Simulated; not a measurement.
## CoO: single-point calculation

CoO (2 atoms in the cell), computed with DFT PBE+U+J, scalar-relativistic, plane waves, PAW, U = 4 eV, J = 0.7 eV on Co atom 1 d, spin-polarised.

The structure was built on a prototype by a generator; it need not be a known phase. It belongs to a series of runs on one base structure; here: random orbitals: harmonics, high filling. Figures and captions count atoms from 1; the log counts them from 0 in places.

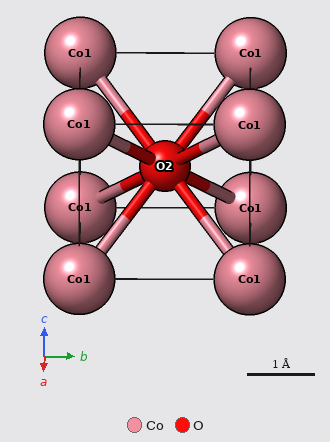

The structure as given in the input (ball-and-stick view of the cell of the calculation, seen at an oblique angle; atoms are numbered from 1 in the order of the input). Near neighbours in the crystal (not all of them lie inside the picture): Co has 8 O at 2.23 Å; O has 8 Co at 2.23 Å.

Summary

- outcome: converged
- space group (tolerance 0.01 Å): Pm-3m (221)
- electrons treated: 23
- free energy: −5690.7704 eV
- Fermi energy: 16.494 eV
- gap on the k-point mesh: 1.64 eV
- net moment of the cell: 3.00 μB
- integrated absolute moment: 3.01 μB
- pressure: 24.28 GPa
- largest force (length of the vector): under 0.001 eV/Å
- hardware: 2 threads of Arm Neoverse V1, 16 GiB of memory available, shared host
- wall time: 1.6 s (CPU time 2.9 s)
- peak memory: 0.27 GiB

Notes

The cell is under a pressure of 24 GPa at this level, so it is not at its equilibrium volume.

Input file
```yaml
crystal:
  lattice:
    - [2.57052631, 0.0, 0.0]
    - [0.0, 2.57052631, 0.0]
    - [0.0, 0.0, 2.57052631]
  atoms:
    - { symbol: Co, position: [0.0, 0.0, 0.0], spin: 3.0 }
    - { symbol: O, position: [0.5, 0.5, 0.5] }
basis:
  ecutwfc: 420
  ecutrho_ratio: 4
kpoints:
  mp_grid: { grid: [7, 7, 7] }
hamiltonian:
  xc: pbe
  hubbard:
    sites:
      - { site: 0, l: d, u: 4.0, j: 0.7, starting_ns: [{ spin: up, occupation_matrix: s0up }, { spin: down, occupation_matrix: s0down }] }
    occupation_matrices:
      s0up:
        matrix:
          - [0.97, 0.0, 0.0, 0.0, 0.0]
          - [0.0, 0.97, 0.0, 0.0, 0.0]
          - [0.0, 0.0, 0.97, 0.0, 0.0]
          - [0.0, 0.0, 0.0, 0.97, 0.0]
          - [0.0, 0.0, 0.0, 0.0, 0.97]
      s0down:
        matrix:
          - [0.97, 0.0, 0.0, 0.0, 0.0]
          - [0.0, 0.02, 0.0, 0.0, 0.0]
          - [0.0, 0.0, 0.02, 0.0, 0.0]
          - [0.0, 0.0, 0.0, 0.97, 0.0]
          - [0.0, 0.0, 0.0, 0.0, 0.02]
    ns_hold: { iters: 5 }
scf:
  occupations: { method: gaussian, width: 0.05 }
  lower_state_search: "off"
  max_iter: 150
output:
  forces: true
  stress: true
  eigenvalues: true
  populations: true
  hubbard: { sites: [{ site: 0, l: d }] }
  write_density: true
  write_potential: true
  elf: true
  volumetric_format: npy
magnetization:
  spin_polarized: true
```

Launch command:
```bash
dft run input.yaml --threads 2 --pin off --max-ram 3072MiB --backend cpu --events-out ev --progress --plain --runs-dir out
```

Log
```
Co: projections on atomic orbitals take those of the free atom [Ne] 3s2 3p6 3d7 4s2, of charge +0.00 (hamiltonian.pseudopotentials.projection_atoms); the dataset's partial waves leave at most 1.4e-6 of an orbital's norm unspanned inside its sphere
O: projections on atomic orbitals take those of the free atom [He] 2s2 2p4, of charge +0.00 (hamiltonian.pseudopotentials.projection_atoms); the dataset's partial waves leave at most 1.9e-8 of an orbital's norm unspanned inside its sphere
Engine: dft, aarch64-unknown-linux-gnu
Pseudopotentials: kind: paw
Pseudopotential: Co, paw, valence charge 17, recommended cutoff 420 eV (normal), Co.paw
Pseudopotential: O, paw, valence charge 6, recommended cutoff 420 eV (normal), O.paw
Functional definition: PBE
  parameter kappa = 0.804
  parameter beta = 0.06672455060314922
  exchange = pbe_x(kappa = kappa, mu = beta*pi^2/3)
  correlation = pbe_c(beta = beta)
Crystal: 2 atoms, lattice volume = 16.985 Å³
Basis set: ecut = 420 eV, 341 PW (Γ), exchange–correlation on 36×36×36 points (8 copies of the dense FFT grid, shifted against one another)
Bands: 17, of which v1, the nominal top of the filled ones, is band 12 counted from 1 (11 counted from 0)
Symmetry: 48 space group operations
Space group: Pm-3m (ITA 221), of the structure as read, at distance tolerance 2.6e-5 Å
Magnetic group: BNS 221.92 (UNI 1594), of the structure as read, at distance tolerance 2.6e-5 Å
k-points: 20 of 343
Non-local potential: Co, projectors of the file, l = 0: 3, l = 1: 2, l = 2: 3, l = 3: 1
Non-local potential: O, projectors of the file, l = 0: 2, l = 1: 2, l = 2: 1
PAW form: soft (Blöchl's): semilocal exchange-correlation on the pseudo side does not see the compensation charge
PAW one-centre angular grid: Co, 590 points (default); XC on 64 Gauss nodes
PAW one-centre angular grid: O, 110 points (default); XC on 64 Gauss nodes
Initial density: superposition of atomic densities (chi_scale 0.1, normalization cell, long waves kept (reshape's long-wave potential 0.00 eV rms))
Starting moments: Σ|m| = 3 μB on 1 of 2 sites
Initial wavefunctions: pseudopotential atomic-orbital guess
Functional: x = pbe(κ = 0.804, μ = 0.2195149727645171), c = pbe(β = 0.06672455060314922)
SCF iter   1: F=—  HF=-5691.463432 eV  |F-HF|=—  |Δ(HF+E_count)|=         —  Δρ=3.08e-1 (↑1.14e-1 ↓3.08e-1)  dr2=2.22e1  dr2_m=2.18e0  M=1.741 μB ∫|m|=1.743 μB  β_m=0.30  ethr=3.10e-3  ⟨swp⟩=5.0  Hψ=2954  notcnv=0
preconditioner: auto → none  [insulator: Δε(μ)=0.082 eV  Ē_g=15.878 eV  σ=0.050 eV  W_gap=0.55  n_scr=6 (ndim 8)  ℏωp=34.9 eV  f_vac=0.000  D(μ)=2.99/eV (n_scr^D=56)  ε∞_Penn≈5.8]
SCF iter   2: F=—  HF=-5693.480433 eV  |F-HF|=—  |Δ(HF+E_count)|=    2.02e0  Δρ=2.11e-1 (↑1.45e-1 ↓2.11e-1)  dr2=1.39e1  dr2_m=5.53e-1  M=3.041 μB ∫|m|=3.045 μB  β_m=1.00  ethr=3.10e-3  ⟨swp⟩=3.0  Hψ=1830  notcnv=0  defer=34
SCF iter   3: F=—  HF=-5690.711509 eV  |F-HF|=—  |Δ(HF+E_count)|=    2.77e0  Δρ=6.95e-2 (↑6.95e-2 ↓6.48e-2)  dr2=1.97e0  dr2_m=1.16e-2  M=3.000 μB ∫|m|=3.011 μB  β_m=0.30  ethr=3.10e-3  ⟨swp⟩=3.0  Hψ=1743  notcnv=0  defer=39
SCF iter   4: F=—  HF=-5690.684051 eV  |F-HF|=—  |Δ(HF+E_count)|=   2.75e-2  Δρ=6.39e-2 (↑2.54e-2 ↓6.39e-2)  dr2=8.90e-1  dr2_m=8.68e-2  M=3.000 μB ∫|m|=3.008 μB  β_m=0.30  ethr=3.10e-3  ⟨swp⟩=3.4  Hψ=1592  notcnv=0  defer=37
SCF iter   5: F=—  HF=-5690.627832 eV  |F-HF|=—  |Δ(HF+E_count)|=   5.62e-2  Δρ=1.95e-2 (↑1.95e-2 ↓1.75e-2)  dr2=1.13e-1  dr2_m=7.62e-3  M=3.000 μB ∫|m|=3.009 μB  β_m=1.00  ethr=3.10e-3  ⟨swp⟩=2.4  Hψ=1222  notcnv=0  defer=39
SCF iter   6: F=—  HF=-5690.664262 eV  |F-HF|=—  |Δ(HF+E_count)|=   3.64e-2  Δρ=6.20e-3 (↑6.20e-3 ↓2.47e-3)  dr2=6.09e-3  dr2_m=1.69e-3  M=3.000 μB ∫|m|=3.009 μB  β_m=0.30  ethr=4.91e-4  ⟨swp⟩=2.0  Hψ=1140  notcnv=0  defer=39
Mixer restart at iter 6: flushing history
SCF iter   7: F=—  HF=-5690.715194 eV  |F-HF|=—  |Δ(HF+E_count)|=         —  Δρ=3.98e-3 (↑3.98e-3 ↓3.74e-3)  dr2=3.45e-5  dr2_m=2.30e-3  M=3.000 μB ∫|m|=3.009 μB  β_m=0.30  ethr=2.65e-5  ⟨swp⟩=2.1  Hψ=1030  notcnv=0  defer=37
Mixer restart at iter 7: flushing history
spin-set hold released at iteration 7 (site moments contracting): the magnetisation degrees of freedom join the quasi-Newton model from the next iteration; the mixer history was flushed
SCF iter   8: F=—  HF=-5690.742152 eV  |F-HF|=—  |Δ(HF+E_count)|=   2.70e-2  Δρ=4.39e-3 (↑3.04e-3 ↓4.39e-3)  dr2=3.23e-4  dr2_m=2.14e-3  M=3.000 μB ∫|m|=3.009 μB  β_m=0.65  ethr=1.50e-7  ⟨swp⟩=2.0  Hψ=1105  notcnv=0  defer=37
SCF iter   9: F=—  HF=-5690.773328 eV  |F-HF|=—  |Δ(HF+E_count)|=   3.12e-2  Δρ=5.46e-3 (↑5.46e-3 ↓5.28e-3)  dr2=1.40e-2  dr2_m=2.97e-5  M=3.000 μB ∫|m|=3.009 μB  β_m=0.48  ethr=1.50e-7  ⟨swp⟩=3.2  Hψ=1742  notcnv=0  defer=37
SCF iter  10: F=—  HF=-5690.770335 eV  |F-HF|=—  |Δ(HF+E_count)|=   2.99e-3  Δρ=2.16e-3 (↑9.35e-4 ↓2.16e-3)  dr2=3.01e-4  dr2_m=3.62e-4  M=3.000 μB ∫|m|=3.009 μB  β_m=0.69  ethr=1.50e-7  ⟨swp⟩=2.9  Hψ=1781  notcnv=0  defer=37
SCF iter  11: F=—  HF=-5690.770400 eV  |F-HF|=—  |Δ(HF+E_count)|=   6.54e-5  Δρ=3.57e-4 (↑1.88e-4 ↓3.57e-4)  dr2=4.96e-6  dr2_m=1.15e-5  M=3.000 μB ∫|m|=3.009 μB  β_m=0.85  ethr=1.50e-7  ⟨swp⟩=2.0  Hψ=1129  notcnv=0  defer=37
SCF iter  12: F=—  HF=-5690.770405 eV  |F-HF|=—  |Δ(HF+E_count)|=   4.51e-6  Δρ=8.34e-5 (↑8.34e-5 ↓1.55e-5)  dr2=9.12e-7  dr2_m=1.95e-7  M=3.000 μB ∫|m|=3.009 μB  β_m=0.78  ethr=2.16e-8  ⟨swp⟩=1.7  Hψ=846  notcnv=0  defer=37
SCF iter  13: F=—  HF=-5690.770405 eV  |F-HF|=—  |Δ(HF+E_count)|=   1.90e-7  Δρ=3.47e-5 (↑1.29e-5 ↓3.47e-5)  dr2=1.48e-7  dr2_m=3.58e-8  M=3.000 μB ∫|m|=3.009 μB  β_m=0.74  ethr=3.96e-9  ⟨swp⟩=2.0  Hψ=1057  notcnv=0  defer=37
SCF iter  14: F=-5690.770405 eV  HF=-5690.770405 eV  |F-HF|=5.04e-9  |Δ(HF+E_count)|=   3.30e-8  Δρ=9.30e-6 (↑1.73e-6 ↓9.30e-6)  dr2=7.69e-9  dr2_m=3.57e-9  M=3.000 μB ∫|m|=3.009 μB  ethr=4.35e-10  ⟨swp⟩=9.7  Hψ=4151  notcnv=0
SCF 1 converged in 14 iterations: F = -5690.770405 eV  dr2 = 7.69e-9
  greatest PAW one-centre occupation: 1.004 electrons in one spin orbital (limit 2), on the Co atom at site 0 (counted from 0), in its partial waves of l = 1
```

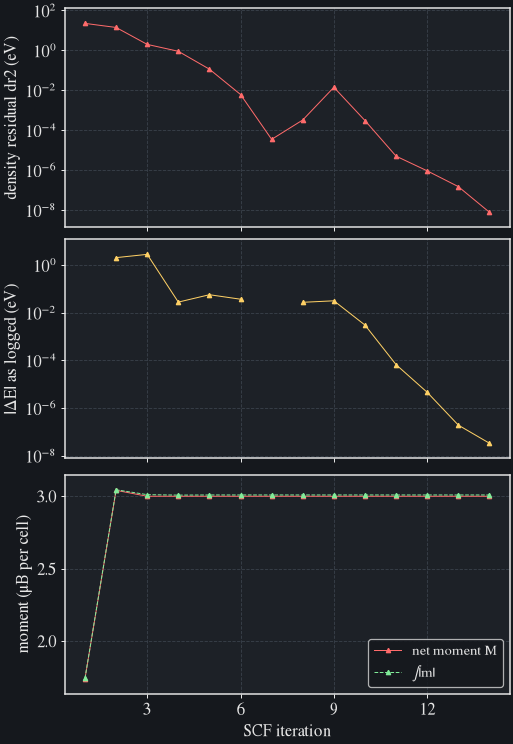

Convergence of the self-consistent field: density residual dr2, size of the energy change and magnetic moment against the SCF iteration. The residual falls unevenly and jumps up by a factor of two or more 2 times on the way down. The net moment goes from 1.7 to 3.0 μB per cell.

```
SCF converged after 14 iterations
Magnetization: 3.0000 μB (13.0000 up, 10.0000 down)
Absolute magnetization: 3.0073 μB (∫|ρ↑−ρ↓|, with the PAW one-centre terms)
Spin contamination: 0.0027 ħ² per cell (⟨S²⟩ above its minimum at these occupations)
Per-site moments (μB) at R_I (Å): [(2.5885263837582944, 0.9182831977919625), (0.3010557591451035, 0.9182831977919625)]
Free energy (F): -5690.770405 eV
Harris-Foulkes:  -5690.770405 eV  (|F-HF|=5.04e-9)
Internal energy: -5690.770405 eV  (E = F + TS)
E sigma→0 (E₀):  -5690.770405 eV
Fermi energy:    16.494087 eV
--- Per-component energies (eV) ---
  E_band       = -266.845216
  E_kinetic    = 620.175393
  E_local      = -3189.490100  (includes V_loc(G=0)·N_el)
  E_nonlocal   = 514.364097
  E_hartree    = 1311.733770
  E_xc         = -229.927348
  E_vxc        = -295.565393  (∫ρ·V_xc dr)
  E_hubbard    = 0.345892  (on-site DFT+U / exact-exchange correction)
  E_vhub       = -11.381311  (the Hubbard potential's part of the band-sum identity)
  E_paw        = -1676.975899  (= ΣΔE_a)
  E_vpaw       = -528.423234  (= ΣTr[D̂ρ^β])
  E_aug_tail   = 0.002503  (compensation charges beyond the density's cutoff)
  E_ewald      = -3040.998713
  E_smearing   = -0.000000  (= −TS)
  E_closure    = -0.000000  (closes the sum)
  Σ components = -5690.770405   (vs F -5690.770405, Δ=0.00e0)
--- DFT+U+J on-site energies (Liechtenstein; fll double counting; per corrected site; eV) ---
  site 0 (l=d): U=4.0000  J=0.7000  Tr N=7.3170  E_int=84.761612  E_dc=84.415720  E_U=0.345892
--- Specified on-site occupations, and those of the state reported ---
  electrons in the specified blocks: 6.8500 specified, 7.3170 found
  site 0 (l=d) ↓: largest change of an orbital's occupation 0.1029; electrons 2.0000 specified, 2.3387 found; spectral distance 0.1795
  site 0 (l=d) ↑: largest change of an orbital's occupation 0.0278; electrons 4.8500 specified, 4.9783 found; spectral distance 0.0577
--- Forces (eV/Å), atoms counted from 1 ---
  atom   1  Co    -0.00000000    -0.00000000    -0.00000000
  atom   2  O      0.00000000     0.00000000     0.00000000
  max |Σ_I F_I| component: 4.40e-30 eV/Å
--- Stress (GPa, compression-positive) ---
       24.277910       0.000000       0.000000
        0.000000      24.277910       0.000000
        0.000000       0.000000      24.277910
  P = ⅓ Tr σ = 24.2779 GPa (242.779 kbar)
--- Band table (eV; the first three rows and the last of 40) ---
  k-point 0 ↑: bands = ["-81.2168", "-44.4318", "-44.4318", "-44.4318", "-4.1564", "10.4608", "10.4608", "11.2381", "11.2381", "11.2381", "13.8048", "13.8048", "13.8048", "17.3140", "31.9807", "31.9807", "36.7459"]
  k-point 1 ↑: bands = ["-81.2146", "-44.4543", "-44.4299", "-44.4299", "-3.9215", "10.1879", "10.5279", "10.8513", "10.8513", "11.2528", "12.8939", "14.2725", "14.2725", "18.5797", "30.8597", "32.0813", "36.3267"]
  k-point 2 ↑: bands = ["-81.2100", "-44.5044", "-44.4256", "-44.4256", "-3.3295", "8.6650", "10.2264", "10.2264", "10.6821", "11.2860", "12.9465", "15.0989", "15.0989", "20.4487", "28.2963", "32.3676", "35.2140"]
  k-point 19 ↓: bands = ["-77.9630", "-41.3764", "-41.3758", "-41.3758", "-0.4407", "10.4777", "10.4777", "10.6149", "14.2889", "14.2889", "18.8777", "19.4857", "19.4857", "23.6700", "24.2549", "24.2549", "34.0759"]
Occupation matrices written to [file]
--- Löwdin populations: 2 sites ---
  site symbol       q [e]    m [muB]
     0     Co     15.8426     2.6328
     1      O      7.0206     0.3628
  spilling = 0.005947 (of n_electrons = 23.000000)
--- Occupation matrices: 1 shell (run DFT+U table (all-electron-ortho-atomic); ε = 1.15e-3) ---
  Co0 d_3D: site group Oh (m-3m)
  Co0 d_3D up     Tr n = 4.9783  λ = 0.992 0.992 0.998 0.998 0.998  [2× z2 0.50 (Eg 1.00) Eg(1.00) | 3× xz 0.33 (T2g 1.00) T2g(1.00)]
  Co0 d_3D dn     Tr n = 2.3387  λ = 0.123 0.123 0.123 0.985 0.985  [3× xz 0.33 (T2g 1.00) T2g(1.00) | 2× z2 0.50 (Eg 1.00) Eg(1.00)]
  specified occupation → Co0 d_3D up: matrix, ‖Δ‖_F = 0.0577, Tr Δ = -0.1283, displaced = 0.0642, d_λ = 0.0577; orbital distance = 0.0000
  specified occupation → Co0 d_3D dn: matrix, ‖Δ‖_F = 0.1795, Tr Δ = -0.3387, displaced = 0.1693, d_λ = 0.1795; orbital distance = 0.0000
  Tr n, λ and their labels are of the run-group-symmetrised matrices; stabiliser: 48 of 96 elements of G0×{1,Θ} (closed), max defect 2.9e-15 at τ = 2.4e-4
```

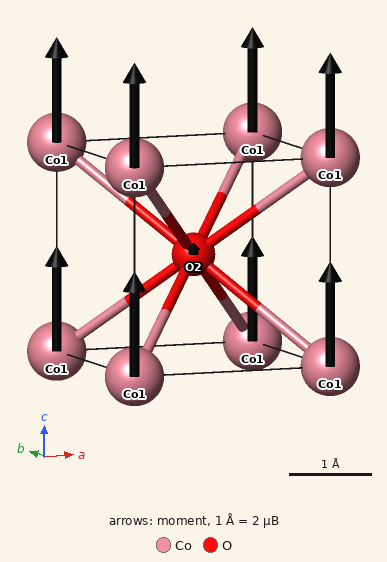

Magnetic moments of the sites as black arrows (ball-and-stick view of the cell of the calculation, seen slightly off an axis; atoms are numbered from 1 in the order of the input); small moments hardly show. The run is collinear, so the axis drawn is arbitrary. Site moments: Co1 (2.59 μB); O2 (0.30 μB). They are counted near the atoms and needn't add up to the moment of the cell.

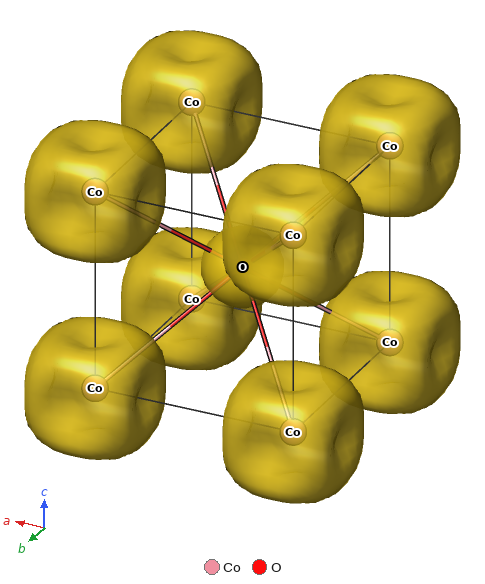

Isosurface of the spin density (up minus down) at +0.2 e/Å³ (yellow), seen at an oblique angle. Sticks mark near contacts. The outline is the cell set on symmetry axes. The cell of the calculation (2 atoms) carries 3.0 μB net. Core electrons are frozen (PAW), so the fields are smoothed inside the atomic spheres.

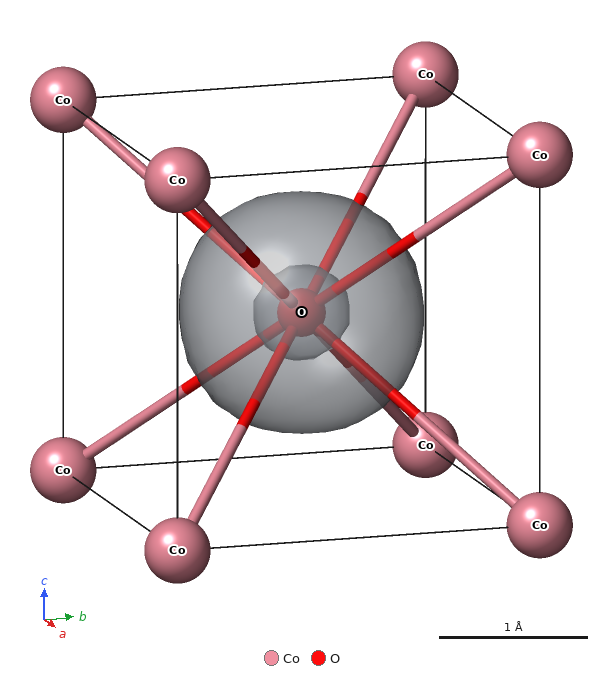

Isosurface of the ELF at 0.65 (grey), seen slightly off an axis. Only the valence region is drawn (cores and ρ < 0.01 e/Å³ removed). Sticks mark near contacts. The outline is the cell set on symmetry axes. Profiles from the grid: Co–O (2.23 Å): the ELF is about 0.15 at the midpoint (a largely ionic contact).

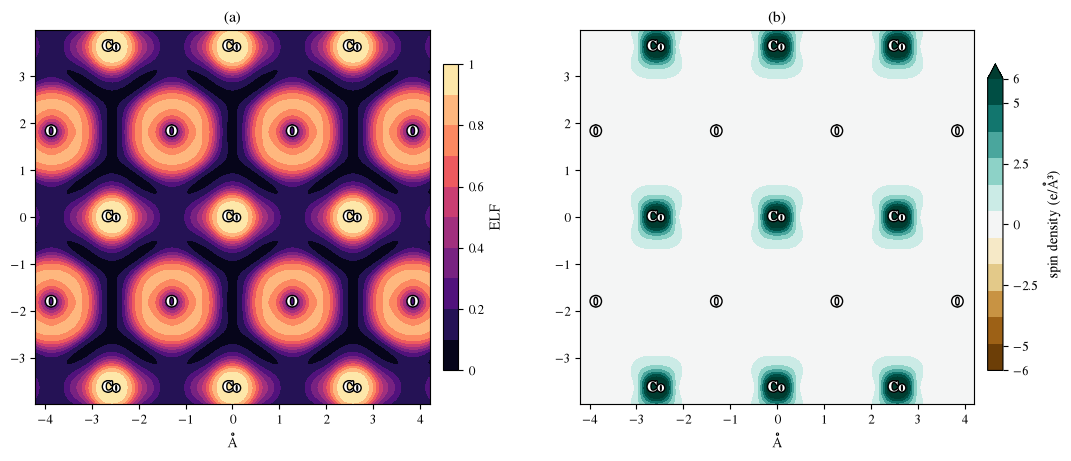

(a) electron localisation function; (b) spin density (up minus down) on the (011̄) plane of the conventional cell. The section cuts through Co and O sites. Co–O (2.23 Å): the ELF is about 0.15 at the midpoint, as expected for ionic bonding with no shared pair. The strong features right at Co lie inside the PAW spheres (semicore, d or f shells) and say nothing about bonding. The cell of the calculation (2 atoms) carries 3.0 μB net.
